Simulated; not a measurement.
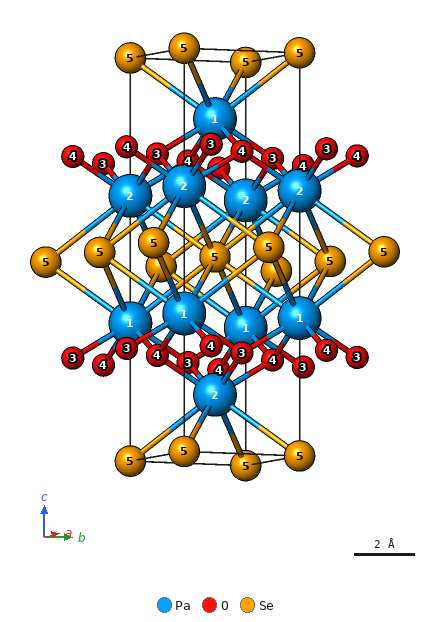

Fig. 1: The input geometry (ball-and-stick view of the cell 2 times as large as that of the calculation, set on its symmetry axes, seen at an oblique angle; bonded neighbours outside the cell are drawn too; atoms are numbered from 1 in the order of the input).

Single-point calculation of Pa2SeO2 (part 1 of 2)

Pa2SeO2 (I4/mmm, 5 atoms in the cell), computed with DFT PBEsol+U, scalar-relativistic, plane waves, PAW, Ueff = 4 eV on Pa f, spin-polarised.

The structure was built on a prototype by a generator; it need not be a known phase. It belongs to a series of runs on one base structure; here: coarse mesh, to find the state of the open shells. Figures and captions count atoms from 1; the log counts them from 0 in places.

### The input
```yaml
crystal:
  lattice:
    - [-2.1494756029, 2.1494756029, 6.8344976565]
    - [2.1494756029, -2.1494756029, 6.8344976565]
    - [2.1494756029, 2.1494756029, -6.8344976565]
  atoms:
    - { symbol: Pa, position: [0.342, 0.342, 0.0], spin: 2.0 }
    - { symbol: Pa, position: [0.658, 0.658, 0.0], spin: 2.0 }
    - { symbol: O, position: [0.75, 0.25, 0.5] }
    - { symbol: O, position: [0.25, 0.75, 0.5] }
    - { symbol: Se, position: [0.0, 0.0, 0.0] }
basis:
  ecutwfc: 420
  ecutrho_ratio: 4
kpoints:
  mp_grid: { grid: [5, 5, 5] }
hamiltonian:
  xc: pbesol
  hubbard: { sites: [{ species: Pa, l: f, u_eff: 4.0 }] }
scf:
  occupations: { method: gaussian, width: 0.05 }
output:
  forces: true
  stress: true
  eigenvalues: true
  populations: true
  hubbard: { sites: [{ species: Pa, l: f }] }
magnetization:
  spin_polarized: true
```

Machine: 4 threads of Arm Neoverse V1, 24 GiB of memory available, shared host.

Run as:
```bash
dft run input.yaml --threads 4 --pin off --max-ram 6144MiB --backend cpu --events-out ev --progress --plain --runs-dir out
```

### Output
```
basis.fft_grid_basis auto: the FFT boxes are laid along the combinations [[1, 0, 1], [0, 1, 1], [0, 0, 1]] of the cell's own vectors, 4.299, 4.299 and 7.480 Å long. The dense box has 30×30×50 points. Along the cell's own vectors, as sized, it would have 50×50×50, 2.78 times as many. Of the 16 symmetry operations that the crystal satisfies within crystal.symmetry.tolerance (time reversal apart; of a slab, those that keep its plane) the dense box along the cell's own vectors carries 16, and the one as laid loses 12 of those. basis.fft_grid_basis: typed keeps the cell's own vectors: state it where this run's energies or levels are differenced outside the engine with another run's, or held beside a run that keeps those vectors.
Pa: projections on atomic orbitals take those of the free atom [Xe 4f14 5d10] 5f2 6s2 6p6 6d1 7s2, of charge +0.00 (hamiltonian.pseudopotentials.projection_atoms); the dataset's partial waves leave at most 6.5e-5 of an orbital's norm unspanned inside its sphere
O: projections on atomic orbitals take those of the free atom [He] 2s2 2p4, of charge +0.00 (hamiltonian.pseudopotentials.projection_atoms); the dataset's partial waves leave at most 1.9e-8 of an orbital's norm unspanned inside its sphere
Se: projections on atomic orbitals take those of the free atom [Ar] 3d10 4s2 4p4, of charge +0.00 (hamiltonian.pseudopotentials.projection_atoms); the dataset's partial waves leave at most 2.3e-6 of an orbital's norm unspanned inside its sphere
band count auto-derived: 45, from the close of a first SCF at 35 (N_el = 54.0; filled up to band 27; 35 by the electrons, moments and atoms)
Engine: dft, aarch64-unknown-linux-gnu
Pseudopotentials: kind: paw
Pseudopotential: Pa, paw, valence charge 13, recommended cutoff 420 eV (normal), Pa.paw
Pseudopotential: O, paw, valence charge 6, recommended cutoff 420 eV (normal), O.paw
Pseudopotential: Se, paw, valence charge 16, recommended cutoff 420 eV (normal), Se.paw
Functional definition: PBEsol
  exchange = pbesol_x
  correlation = pbesol_c
Crystal: 5 atoms, lattice volume = 126.308 Å³
Basis set: ecut = 420 eV, 2471 PW (Γ), FFT grids on a1+a3, a2+a3, a3, exchange–correlation on 60×60×100 points (8 copies of the dense FFT grid, shifted against one another)
Bands: 35, of which v1, the nominal top of the filled ones, is band 27 counted from 1 (26 counted from 0)
Symmetry: 16 space group operations
Space group: I4/mmm (ITA 139), of the structure as read, at distance tolerance 5.0e-5 Å
Magnetic group: BNS 139.531 (UNI 1191), of the structure as read, at distance tolerance 5.0e-5 Å
k-points: 18 of 125
Non-local potential: Pa, projectors of the file, l = 0: 3, l = 1: 2, l = 2: 2, l = 3: 3
Non-local potential: O, projectors of the file, l = 0: 2, l = 1: 2, l = 2: 1
Non-local potential: Se, projectors of the file, l = 0: 2, l = 1: 2, l = 2: 3, l = 3: 1
PAW form: soft (Blöchl's): semilocal exchange-correlation on the pseudo side does not see the compensation charge
PAW frozen core: Pa, regenerated for the run's functional, and the local potential with it (the file was generated under x = pbe(κ = 0.804, μ = 0.2195149727645171), c = pbe(β = 0.06672455060314922))
PAW frozen core: O, regenerated for the run's functional, and the local potential with it (the file was generated under x = pbe(κ = 0.804, μ = 0.2195149727645171), c = pbe(β = 0.06672455060314922))
PAW frozen core: Se, regenerated for the run's functional, and the local potential with it (the file was generated under x = pbe(κ = 0.804, μ = 0.2195149727645171), c = pbe(β = 0.06672455060314922))
PAW one-centre angular grid: Pa, 590 points (default); XC on 64 Gauss nodes
PAW one-centre angular grid: O, 110 points (default); XC on 64 Gauss nodes
PAW one-centre angular grid: Se, 590 points (default); XC on 64 Gauss nodes
Initial density: superposition of atomic densities (chi_scale 0.1, normalization cell, long waves kept (reshape's long-wave potential 0.19 eV rms))
Starting moments: Σ|m| = 4 μB on 2 of 5 sites
Initial wavefunctions: pseudopotential atomic-orbital guess
Functional: x = pbesol(κ = 0.804, μ = 0.12345679012345678), c = pbesol(β = 0.046)
SCF iter   1: F=—  HF=-33479.112703 eV  |F-HF|=—  |Δ(HF+E_count)|=         —  Δρ=6.12e-2 (↑6.12e-2 ↓3.32e-2)  dr2=9.69e0  dr2_m=1.06e0  M=3.920 μB ∫|m|=4.493 μB  β_m=1.00  ethr=3.10e-3  ⟨swp⟩=5.1  Hψ=4816  notcnv=0
preconditioner: auto → Kerker (q_TF=auto, 2.368 Å⁻¹)  [metal: Δε(μ)=0.003 eV  Ē_g=6.523 eV  σ=0.050 eV  W_gap=0.03  n_scr=32 (ndim 8)  ℏωp=17.4 eV  f_vac=0.000  D(μ)=22.72/eV (n_scr^D=384)]
spin=Collinear: Kerker preconditioning applied to the charge; magnetization (m = ρ↑ − ρ↓) channel mixes plain (no charge-response kernel on spin).
SCF iter   2: F=—  HF=-33478.251609 eV  |F-HF|=—  |Δ(HF+E_count)|=   8.61e-1  Δρ=2.08e-2 (↑2.08e-2 ↓1.56e-2)  dr2=2.32e0  dr2_m=5.13e-2  M=3.920 μB ∫|m|=4.332 μB  β_m=0.30  ethr=3.10e-3  ⟨swp⟩=3.5  Hψ=2541  notcnv=0  defer=72
SCF iter   3: F=—  HF=-33478.902695 eV  |F-HF|=—  |Δ(HF+E_count)|=   6.51e-1  Δρ=1.89e-2 (↑1.89e-2 ↓9.23e-3)  dr2=1.12e0  dr2_m=7.82e-2  M=3.920 μB ∫|m|=4.279 μB  β_m=0.30  ethr=3.10e-3  ⟨swp⟩=3.9  Hψ=2238  notcnv=0  defer=72
SCF iter   4: F=—  HF=-33479.688125 eV  |F-HF|=—  |Δ(HF+E_count)|=   7.85e-1  Δρ=2.21e-2 (↑2.21e-2 ↓1.22e-2)  dr2=1.27e0  dr2_m=1.15e-1  M=3.852 μB ∫|m|=4.058 μB  β_m=0.30  ethr=2.07e-3  ⟨swp⟩=5.3  Hψ=3606  notcnv=0  defer=99
SCF iter   5: F=—  HF=-33479.913555 eV  |F-HF|=—  |Δ(HF+E_count)|=   2.25e-1  Δρ=7.62e-3 (↑5.58e-3 ↓7.62e-3)  dr2=1.46e-1  dr2_m=3.33e-2  M=3.921 μB ∫|m|=4.223 μB  β_m=1.00  ethr=2.07e-3  ⟨swp⟩=3.0  Hψ=1655  notcnv=0  defer=96
SCF iter   6: F=—  HF=-33480.286867 eV  |F-HF|=—  |Δ(HF+E_count)|=   3.73e-1  Δρ=4.51e-3 (↑4.51e-3 ↓3.31e-3)  dr2=3.77e-2  dr2_m=1.14e-2  M=3.976 μB ∫|m|=4.313 μB  β_m=1.00  ethr=2.70e-4  ⟨swp⟩=3.8  Hψ=2104  notcnv=0  defer=98
SCF iter   7: F=—  HF=-33480.533462 eV  |F-HF|=—  |Δ(HF+E_count)|=   2.47e-1  Δρ=5.54e-3 (↑5.54e-3 ↓8.80e-4)  dr2=5.95e-2  dr2_m=7.57e-3  M=3.984 μB ∫|m|=4.346 μB  β_m=1.00  ethr=6.98e-5  ⟨swp⟩=4.1  Hψ=2352  notcnv=0  defer=101
SCF iter   8: F=—  HF=-33480.691052 eV  |F-HF|=—  |Δ(HF+E_count)|=   1.58e-1  Δρ=4.77e-3 (↑4.77e-3 ↓9.13e-4)  dr2=5.61e-2  dr2_m=4.66e-3  M=3.984 μB ∫|m|=4.341 μB  β_m=1.00  ethr=6.98e-5  ⟨swp⟩=4.3  Hψ=2525  notcnv=0  defer=107
SCF iter   9: F=—  HF=-33480.806740 eV  |F-HF|=—  |Δ(HF+E_count)|=   1.16e-1  Δρ=6.41e-3 (↑6.41e-3 ↓1.35e-3)  dr2=1.09e-1  dr2_m=7.77e-3  M=3.984 μB ∫|m|=4.340 μB  β_m=1.00  ethr=6.98e-5  ⟨swp⟩=3.9  Hψ=1867  notcnv=0  defer=107
SCF iter  10: F=—  HF=-33480.924180 eV  |F-HF|=—  |Δ(HF+E_count)|=   1.17e-1  Δρ=8.49e-3 (↑8.49e-3 ↓3.07e-3)  dr2=2.37e-1  dr2_m=9.41e-3  M=4.000 μB ∫|m|=4.341 μB  β_m=1.00  ethr=6.98e-5  ⟨swp⟩=2.9  Hψ=1630  notcnv=0  defer=107
SCF iter  11: F=—  HF=-33480.951504 eV  |F-HF|=—  |Δ(HF+E_count)|=   2.73e-2  Δρ=6.61e-3 (↑6.61e-3 ↓3.11e-3)  dr2=1.74e-1  dr2_m=4.23e-3  M=4.000 μB ∫|m|=4.327 μB  β_m=1.00  ethr=6.98e-5  ⟨swp⟩=3.9  Hψ=1937  notcnv=0  defer=110
SCF iter  12: F=—  HF=-33480.965746 eV  |F-HF|=—  |Δ(HF+E_count)|=   1.42e-2  Δρ=5.69e-3 (↑5.69e-3 ↓2.73e-3)  dr2=1.33e-1  dr2_m=3.05e-3  M=4.000 μB ∫|m|=4.322 μB  β_m=1.00  ethr=6.98e-5  ⟨swp⟩=3.8  Hψ=1571  notcnv=0  defer=109
SCF iter  13: F=—  HF=-33480.970373 eV  |F-HF|=—  |Δ(HF+E_count)|=   4.63e-3  Δρ=4.91e-3 (↑4.91e-3 ↓2.43e-3)  dr2=1.01e-1  dr2_m=2.19e-3  M=4.000 μB ∫|m|=4.319 μB  β_m=0.30  ethr=6.98e-5  ⟨swp⟩=3.4  Hψ=1425  notcnv=0  defer=109
Mixer restart at iter 13: flushing history
spin-set hold released at iteration 13 (site moments contracting): the magnetisation degrees of freedom join the quasi-Newton model from the next iteration; the mixer history was flushed
SCF iter  14: F=—  HF=-33480.965557 eV  |F-HF|=—  |Δ(HF+E_count)|=   4.82e-3  Δρ=3.27e-3 (↑3.27e-3 ↓1.95e-3)  dr2=5.61e-2  dr2_m=6.94e-4  M=4.000 μB ∫|m|=4.317 μB  β_m=0.63  ethr=6.98e-5  ⟨swp⟩=3.8  Hψ=1559  notcnv=0  defer=110
SCF iter  15: F=—  HF=-33480.956887 eV  |F-HF|=—  |Δ(HF+E_count)|=   8.67e-3  Δρ=8.29e-4 (↑8.29e-4 ↓7.45e-4)  dr2=3.17e-3  dr2_m=2.60e-4  M=4.000 μB ∫|m|=4.315 μB  β_m=0.78  ethr=6.98e-5  ⟨swp⟩=5.2  Hψ=2476  notcnv=0  defer=113
SCF iter  16: F=—  HF=-33480.957756 eV  |F-HF|=—  |Δ(HF+E_count)|=   8.69e-4  Δρ=6.96e-4 (↑6.96e-4 ↓5.89e-4)  dr2=2.23e-3  dr2_m=8.53e-5  M=4.000 μB ∫|m|=4.317 μB  β_m=0.77  ethr=5.87e-6  ⟨swp⟩=2.5  Hψ=2126  notcnv=0  defer=108
SCF iter  17: F=—  HF=-33480.957705 eV  |F-HF|=—  |Δ(HF+E_count)|=   5.10e-5  Δρ=1.17e-4 (↑1.17e-4 ↓1.17e-4)  dr2=1.26e-4  dr2_m=4.53e-6  M=4.000 μB ∫|m|=4.323 μB  β_m=0.89  ethr=4.13e-6  ⟨swp⟩=2.1  Hψ=1663  notcnv=0  defer=107
SCF iter  18: F=—  HF=-33480.957735 eV  |F-HF|=—  |Δ(HF+E_count)|=   3.01e-5  Δρ=4.44e-5 (↑4.44e-5 ↓3.50e-5)  dr2=2.33e-5  dr2_m=5.90e-7  M=4.000 μB ∫|m|=4.326 μB  β_m=0.94  ethr=2.34e-7  ⟨swp⟩=2.2  Hψ=1722  notcnv=0  defer=106
SCF iter  19: F=—  HF=-33480.957737 eV  |F-HF|=—  |Δ(HF+E_count)|=   1.89e-6  Δρ=1.44e-5 (↑1.44e-5 ↓1.42e-5)  dr2=1.91e-6  dr2_m=1.77e-8  M=4.000 μB ∫|m|=4.327 μB  β_m=0.84  ethr=4.32e-8  ⟨swp⟩=2.1  Hψ=2174  notcnv=0  defer=106
SCF iter  20: F=—  HF=-33480.957736 eV  |F-HF|=—  |Δ(HF+E_count)|=   1.05e-6  Δρ=8.65e-6 (↑6.87e-6 ↓8.65e-6)  dr2=7.65e-7  dr2_m=1.09e-8  M=4.000 μB ∫|m|=4.327 μB  β_m=0.86  ethr=3.54e-9  ⟨swp⟩=2.0  Hψ=2122  notcnv=0  defer=106
SCF iter  21: F=—  HF=-33480.957736 eV  |F-HF|=—  |Δ(HF+E_count)|=   5.13e-8  Δρ=3.35e-6 (↑3.35e-6 ↓3.07e-6)  dr2=1.10e-7  dr2_m=2.01e-9  M=4.000 μB ∫|m|=4.327 μB  β_m=0.93  ethr=1.42e-9  ⟨swp⟩=2.0  Hψ=2123  notcnv=0  defer=106
SCF iter  22: F=-33480.957736 eV  HF=-33480.957736 eV  |F-HF|=6.74e-9  |Δ(HF+E_count)|=   1.64e-8  Δρ=1.80e-6 (↑1.80e-6 ↓6.90e-7)  dr2=1.49e-8  dr2_m=8.16e-10  M=4.000 μB ∫|m|=4.327 μB  ethr=1.85e-10  ⟨swp⟩=20.9  Hψ=8635  notcnv=0
SCF 1, on 35 bands, converged in 22 iterations: F = -33480.957736 eV; the run's SCF on all bands comes behind
  greatest PAW one-centre occupation: 1.000 electrons in one spin orbital (limit 2), on the Se atom at site 4 (counted from 0), in its partial waves of l = 2
The result of the SCF on 35 bands, without a stress, told ahead of the SCF on all bands, whose result is the run's:
SCF converged after 22 iterations
Magnetization: 4.0000 μB (29.0000 up, 25.0000 down)
Absolute magnetization: 4.3074 μB (∫|ρ↑−ρ↓|, with the PAW one-centre terms)
Spin contamination: 0.0151 ħ² per cell (⟨S²⟩ above its minimum at these occupations)
Per-site moments (μB) at R_I (Å): [(1.5147667724574132, 1.0272551409098087), (1.5147667724574128, 1.0272551409098087), (-0.039371321738660016, 1.0272551409098087), (-0.039371321738659946, 1.0272551409098087), (-0.03556147538029318, 1.5381770607096632)]
Free energy (F): -33480.957736 eV
Harris-Foulkes:  -33480.957736 eV  (|F-HF|=6.74e-9)
Internal energy: -33480.955932 eV  (E = F + TS)
E sigma→0 (E₀):  -33480.956834 eV
Entropy (-TS):   -0.001804 eV (-0.361 meV/atom)
Fermi energy:    10.261238 eV
--- Per-component energies (eV) ---
  E_band       = -485.730628
  E_kinetic    = 943.000058
  E_local      = -4537.417855  (includes V_loc(G=0)·N_el)
  E_nonlocal   = -68.035437
  E_hartree    = 1946.374845
  E_xc         = -696.758224
  E_vxc        = -616.673673  (∫ρ·V_xc dr)
  E_hubbard    = 1.383591  (on-site DFT+U / exact-exchange correction)
  E_vhub       = -5.450423  (the Hubbard potential's part of the band-sum identity)
  E_paw        = -26761.376717  (= ΣΔE_a)
  E_vpaw       = -93.904070  (= ΣTr[D̂ρ^β])
  E_aug_tail   = 0.004261  (compensation charges beyond the density's cutoff)
  E_ewald      = -4309.525007
  E_core_change = 1.394551  (= ΣΔE_core)
  E_smearing   = -0.001804  (= −TS)
  E_closure    = 0.000000  (closes the sum)
  Σ components = -33480.957736   (vs F -33480.957736, Δ=0.00e0)
--- Forces (eV/Å), atoms counted from 1 ---
  atom   1  Pa     0.00000000    -0.00000000    -0.47455760
  atom   2  Pa     0.00000000    -0.00000000     0.47455760
  atom   3  O      0.00000000     0.00000000     0.00000000
  atom   4  O      0.00000000     0.00000000     0.00000000
  atom   5  Se     0.00000000     0.00000000     0.00000000
  max |Σ_I F_I| component: 1.67e-16 eV/Å
--- Band table (eV; the first three rows and the last of 36) ---
```

Timing: the PBEsol+U single point behind this (5 atoms in its input) took 11 s (wall time) on 4 threads of Arm Neoverse V1. The machine was shared with other jobs. The program was a development build.
